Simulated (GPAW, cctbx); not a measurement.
## Rb3ReH6: deformation density and structure factors from DFT

Aim: compute the bonding part of the density of Rb3ReH6, find which reflections carry it, and see how it biases an ordinary refinement.

The cell comes from substitution in a known structure type and wasn't matched to any measured phase. All numbers below are calculated.

### 1. Find the equilibrium geometry

The density hangs on the geometry, so cell and atoms are relaxed first, with the symmetry held. The cutoff is set higher than for the density because stress converges slowly with plane waves.

Settings: GPAW 26.7.0, PBE, 670 eV, 4×4×4 k-points, Fermi–Dirac width 0.1 eV, BFGS to 0.03 eV/Å.

```text
cell
1.0
     0.000000000    4.617500000    4.617500000
     4.617500000    0.000000000    4.617500000
     4.617500000    4.617500000    0.000000000
Re Rb H
1 3 6
Direct
0.000000000 0.000000000 0.000000000
0.500000000 0.500000000 0.500000000
0.250000000 0.250000000 0.250000000
0.750000000 0.750000000 0.750000000
0.202100000 0.797900000 0.797900000
0.797900000 0.202100000 0.797900000
0.202100000 0.202100000 0.797900000
0.797900000 0.202100000 0.202100000
0.202100000 0.797900000 0.202100000
0.797900000 0.797900000 0.202100000
```

```console
$ OMP_NUM_THREADS=1 mpirun -n 4 gpaw python run.py > gpaw.log
```

```text
BFGS:    0      -34.201864        0.723282
BFGS:    1      -34.250042        0.620404
BFGS:    2      -34.378389        0.158877
BFGS:    3      -34.382796        0.160921
BFGS:    4      -34.384188        0.161264
BFGS:    5      -34.433500        0.101721
BFGS:    6      -34.444037        0.078645
BFGS:    7      -34.445343        0.024954
cell  6.3365 6.3365 6.3365  60.00 60.00 60.00
volume 179.901 A^3, largest force 0.026 eV/A, largest stress 0.05 GPa
```

After 7 steps the volume has changed by -8.6 % and the energy by -0.243 eV; the largest stress left is 0.05 GPa. It took 91 s on 4 cores of Arm Neoverse V2 (shared host), peak memory 1.4 GiB.

Relaxed structure: Fm-3m (no. 225), a = 8.9612 Å, b = 8.9612 Å, c = 8.9612 Å, α = 90.00°, β = 90.00°, γ = 90.00°.

| atom | mult. | x | y | z |
| --- | --- | --- | --- | --- |
| Re1 | 4 | 0 | 0 | 0 |
| Rb1 | 4 | 1/2 | 0 | 0 |
| Rb2 | 8 | 1/4 | 3/4 | 3/4 |
| H1 | 24 | 0.8006 | 0 | 0 |

### 2. Density and charge transfer

X-rays see the whole electron density, so the PAW density is rebuilt with its core regions. Subtracting spherical free atoms from the same code cancels the cores and leaves the deformation density Δρ, the part due to bonding.

Settings: PBE, 550 eV, 5×5×5 k-points, Fermi–Dirac width 0.1 eV; primitive cell of 10 atoms.

```console
$ OMP_NUM_THREADS=1 mpirun -n 4 gpaw python run.py > gpaw.log
```

```text
|iter:   1|       0s |  -37.940461 | -0.12 |       |
|iter:   2|       1s |  -37.362279 | -1.82 | -1.01 |
|iter:   3|       2s |  -34.379212 | -0.84 | -1.04 |
...
|iter:   9|       7s |  -34.238324c| -6.11 | -4.18c|
|iter:  10|       8s |  -34.238329c| -6.74 | -4.45c|
|iter:  11|       9s |  -34.238329c| -7.75c| -5.11c|
```

```text
grid (70, 70, 70)  electrons 192.000  moved by bonding 1.644 e
deformation density beyond 0.5 A of the nuclei: max 0.206, min -0.240 e/A^3
atom        x       y       z   Voronoi charge  moment
Re1    0.0000  0.0000  0.0000      0.219       0.00
Rb2    0.5000  0.5000  0.5000      0.236       0.00
Rb3    0.2500  0.2500  0.2500      0.254       0.00
Rb4    0.7500  0.7500  0.7500      0.254       0.00
H 5    0.1994  0.8006  0.8006     -0.161       0.00
H 6    0.8006  0.1994  0.8006     -0.161       0.00
H 7    0.1994  0.1994  0.8006     -0.161       0.00
H 8    0.8006  0.1994  0.1994     -0.161       0.00
H 9    0.1994  0.8006  0.1994     -0.161       0.00
H 10   0.8006  0.8006  0.1994     -0.161       0.00
mean inner potential of superposed free atoms 13.167 V
total magnetic moment 0.000 muB
```

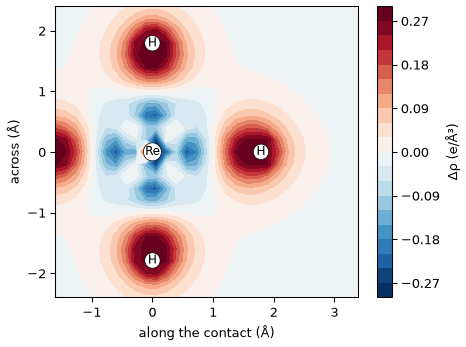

Deformation density in a plane through the shortest contact of the Re atom at the origin; red gains electrons, blue loses them.

H gains most (-0.16 e) and Rb loses most (+0.25 e), in averages over each element's sites, as electronegativity suggests. Such charges fall far short of formal ones, since overlapping free atoms already put density on their neighbours. Along the shortest contact from the Re atom at the map's origin, Re–H at 1.79 Å, Δρ is -0.07 e/Å³ at the midpoint; the highest value on the line, +0.21, lies at the edge of the range, 0.5 Å from H, and is an atomic rather than a bond feature: density leaves the middle of this contact. At the midpoints of other shortest contacts it is -0.01 (H–H, 2.53 Å) and -0.01 (Rb–H, 2.69 Å) e/Å³. Point values carry grid noise of about 0.01 e/Å³. The run needed 11 iterations, 16 s.

### 3. From the density to structure factors

The Fourier components of Δρ, added to those of the free atoms, give the static X-ray structure factors; the Mott–Bethe relation turns them into the Fourier components V of the potential that fast electrons feel.

```text
static structure factors of the conventional cell: F in electrons, V (Mott-Bethe) in volts
   h  k  l      d  |F| table  |F| free   |F| DFT   change   |V| free  |V| DFT  change %
   1  1  1  5.1738   154.561   153.775   155.838    2.062     0.977    0.626    -36.0
   0  2  0  4.4806   154.278   153.253   155.369    2.116     1.063    0.792    -25.5
   0  2  2  3.1683   638.553   639.072   637.736   -1.336     6.397    6.483      1.3
   1  3  1  2.7019   136.642   136.682   135.570   -1.111     0.641    0.693      8.1
   2  2  2  2.5869   125.327   127.634   123.348   -4.287     0.216    0.399     84.7
   0  4  0  2.2403   595.656   593.088   595.687    2.599     5.411    5.328     -1.5
   1  3  3  2.0558   126.385   127.291   125.296   -1.995     0.381    0.435     14.1
   0  4  2  2.0038   132.194   131.270   131.448    0.178     0.630    0.626     -0.7
   2  4  2  1.8292   542.700   543.558   542.228   -1.330     4.048    4.076      0.7
   3  3  3  1.7246   118.950   120.630   118.542   -2.088     0.223    0.263     17.7
   1  5  1  1.7246   130.382   128.449   129.884    1.435     0.692    0.665     -3.9
   0  4  4  1.5841   520.014   518.320   518.936    0.617     3.810    3.800     -0.3
   1  5  3  1.5147   121.973   121.195   121.611    0.415     0.508    0.502     -1.2
   2  4  4  1.4935   119.801   119.581   119.192   -0.389     0.436    0.441      1.3
```

The largest X-ray change is -4.29 e on 222, 3.4 % of |F|. For electrons V goes as (Z − F)/g², so a change of F counts against Z − F, which is small at low angle and wherever the atoms' terms cancel: |V| of 222 moves by +84.7 % (0.22 to 0.40 V) against -3.4 % in |F|. The tabulated Hartree–Fock atoms differ from the free DFT atoms by up to 2.57 e, so the choice of reference atom matters too.

### 4. The functional ladder

The same geometry is run with other functionals, to see whether the bonding signal is larger than the spread between approximations. Free atoms are LDA for LDA and PBE otherwise; meta-GGAs and hybrids keep PBE cores. Any other changed setting is in the row's label.

| run | ΔF 222 (e) | ΔF 040 (e) | ΔF 020 (e) | q(H) (e) | moved (e) | time |
| --- | --- | --- | --- | --- | --- | --- |
| PBE | -4.287 | +2.599 | +2.116 | -0.161 | 1.644 | 16 s |
| LDA | -3.992 | +2.378 | +2.036 | -0.156 | 1.551 | 15 s |
| r2SCAN | -4.380 | +2.784 | +2.217 | -0.164 | 1.727 | 97 s |

At the base's settings ΔF(222) spans -4.380 to -3.992 e, a spread of 9 % of the PBE value; over the three listed reflections the spread is at most 16 %, so sign and size hold across the functionals. Times are from shared hosts.

### 5. What a spherical-atom refinement makes of it

Routine crystallography fits spherical atoms. To see the bias, intensities are simulated from tabulated atoms plus the DFT change ΔF, so that bonding alone can misfit (11790 reflections of the full sphere, merged to the counts below, to 0.4 Å, 0.5 % proportional noise plus counting noise, assumed isotropic U as listed, Δρ smeared by the mean U) and refined with cctbx over different ranges.

| range | data | R1 | GooF | U Re1 (true 0.007) | U Rb1 (true 0.0092) | U Rb2 (true 0.0092) | U H1 (true 0.0304) | largest shift (Å) | Δρ max, min (e/Å³) |
| --- | --- | --- | --- | --- | --- | --- | --- | --- | --- |
| all data | 350 | 0.0028 | 1.20 | 0.0070 | 0.0092 | 0.0092 | 0.0095 | 0.0266 | 0.21, -0.20 |
| low resolution, d > 0.84 | 52 | 0.0027 | 2.16 | 0.0069 | 0.0092 | 0.0092 | 0.0026 | 0.0324 | 0.11, -0.06 |
| high order, d < 0.75 | 281 | 0.0029 | 0.92 | 0.0070 | 0.0092 | 0.0092 | 0.0230 | 0.0014 | 0.21, -0.15 |
| occupancies free, d > 0.7 | 80 | 0.0015 | 1.03 | 0.0070 | 0.0092 | 0.0092 | 0.0331 | 0.0177 | 0.07, -0.09 |

With all data GooF is 1.20, diluted by the many high-angle data; the misfit shows at low resolution; the top residual peak lies 0.63 Å from Re and 1.51 Å from H. U of H1 is off by -91 % at low resolution and by -24 % from high-order data, where mostly the cores scatter (GooF 0.92). H1 is displaced by 0.032 Å at low resolution. With Re1 held at 1 and the scale free, the other occupancies refine to Rb1 1.000(0.001), Rb2 1.001(0.001) and H1 1.403(0.034), on sites that are all full: they absorb part of the misfit, and only ratios to the fixed site mean anything.

### 6. Answer

Bonding moves 1.64 e in the primitive cell of Rb3ReH6 and changes the structure factors of the conventional cell in the table above by at most 4.29 e (222, 3.4 %). The shortest bond, Re–H, has Δρ = -0.07 e/Å³ at its midpoint, a depletion. At the base's settings ΔF(222) spans -4.380 to -3.992 e, a spread of 9 % of the PBE value; over the three listed reflections the spread is at most 16 %, so sign and size hold across the functionals. With all data GooF is 1.20, diluted by the many high-angle data. Limits: static density, frozen cores, no spin–orbit coupling.

[Outputs are excerpts: Python notices, other lines and further rows are left out; steps that failed or that the build refused (PBEsol, TPSS) are not shown.]

[Logs are printed without paths, hosts, clocks, repeated set-up lines and the standing remarks that a program may print on its own settings, such as how far it seeks lower states.]
